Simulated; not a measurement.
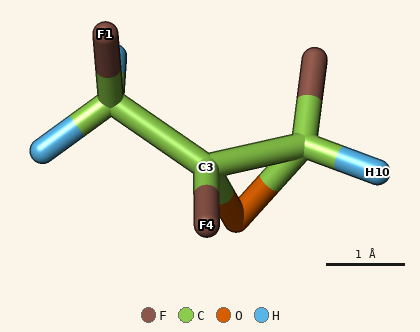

The input geometry (stick view, seen at a tilt; atoms are numbered from 1 in the order of the input). Bond lengths as drawn: C–C 1.45 to 1.50 Å, C–F 1.34 to 1.37 Å, C–H 1.09 Å and C–O 1.40 Å.

**Run report: C3H3F3O, single-point calculation**

System: C3H3F3O.
Method: RKS wB97X/aug-pcseg-2.

The geometry comes from this level: PBE0-D4/def2-TZVP.

## Input
```yaml
crystal:
  periodic: [true, true, true]
  atoms:
    - {symbol: F, position_ang: [-1.860125, 0.025176, 1.083540]}
    - {symbol: C, position_ang: [-1.108790, 0.560118, 0.067631]}
    - {symbol: C, position_ang: [-0.030786, -0.400679, -0.324789]}
    - {symbol: F, position_ang: [-0.516645, -1.575434, -0.766498]}
    - {symbol: O, position_ang: [1.009692, 0.121731, -1.102504]}
    - {symbol: C, position_ang: [1.332414, -0.359548, 0.168976]}
    - {symbol: F, position_ang: [1.706193, 0.577547, 1.054908]}
    - {symbol: H, position_ang: [-0.658059, 1.495357, 0.403063]}
    - {symbol: H, position_ang: [-1.758080, 0.743980, -0.793681]}
    - {symbol: H, position_ang: [1.967385, -1.239448, 0.212456]}
basis:
  gaussian: {orbitals: aug-pcseg-2}
hamiltonian: {xc: {name: wB97X}}
output: {forces: true}
```

Run on 4 threads of Intel Xeon @ 2.50GHz, 180 GiB of memory available, shared host.

Run as:
```bash
dft run in.yaml --threads 4 --pin off --events-out ev --progress --plain --max-ram 10444MiB
```

## Output
```
Error: YAML parse error: error: line 2 column 3: crystal: missing field `lattice` (a structure is typed as `lattice` and `atoms`, a molecule's as `atoms` in Å alone, or read from a run's directory, `checkpoint`)
 --> <input>:2:3
  |
1 | crystal:
2 |   periodic: [true, true, true]
  |   ^ crystal: missing field `lattice` (a structure is typed as `lattice` and `atoms`, a molecule's as `atoms` in Å alone, or read from a run's directory, `checkpoint`)
3 |   atoms:
4 |     - {symbol: F, position_ang: [-1.860125, 0.025176, 1.083540]}
  |
```

## Outcome

| quantity | value |
| --- | --- |
| outcome | refused by the program |

## Diagnosis

A setting was made wrong on purpose: periodic. The program refused the input: “YAML parse error: error: line 2 column 3: crystal: missing field `lattice` (a structure is typed as `lattice` and `atoms`, a molecule's as `atoms` in Å alone, or read from a run's directory, `checkpoint`) --> <input>:2:3 | 1 | crystal: 2 | periodic: [true, true, true] | ^ crystal: missing field `lattice` (a structure …”

Cost: the run behind this (10 atoms in its input) lasted 0.05 s of wall time on 4 threads of Intel Xeon at 2.5 GHz. The machine was shared, so the time is rough. The program was a development build.
